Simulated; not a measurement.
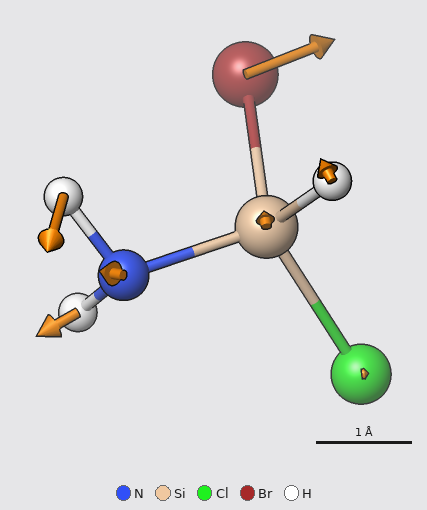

This is a relaxation of SiNH3BrCl (coarse preliminary run). The starting structure is drawn; orange arrows show the displacements, magnified 3 times. The two geometries are superimposed by the best rigid fit.

Style: ball-and-stick. Shown at a tilt.

The start comes from a force field.

Computed with an electronic-structure code, RKS PBE-D4/def2-SVP. Set-up: force threshold 0.03 eV/Å; at most 200 steps.

Question: What happened in the run?

Answer: The largest move after the best rigid fit is that of the Br atom, 0.37 Å. Largest moves by element: Br 0.37 Å, H 0.34 Å, N 0.12 Å, Si 0.07 Å, Cl 0.03 Å. Near-neighbour distances that change, for instance: Br–Si 2.145 → 2.255 Å, N–Si 1.646 → 1.722 Å, Cl–Si 2.026 → 2.072 Å, H–N 1.061 → 1.024 Å. Among the angles between lasting bonds that change: H–N–H 99.7° → 110.9°, Si–N–H 108.8° → 119.0°, N–Si–Br 108.0° → 115.6°. Over 7 accepted moves (8 points after the start) the energy falls by 42.6 kJ/mol. The largest force component goes from 3.7 to 0.012 eV/Å. The line search rejected the trial step at point 3 of the run, counted from 0. The run took roughly 30 core-seconds on a shared host.
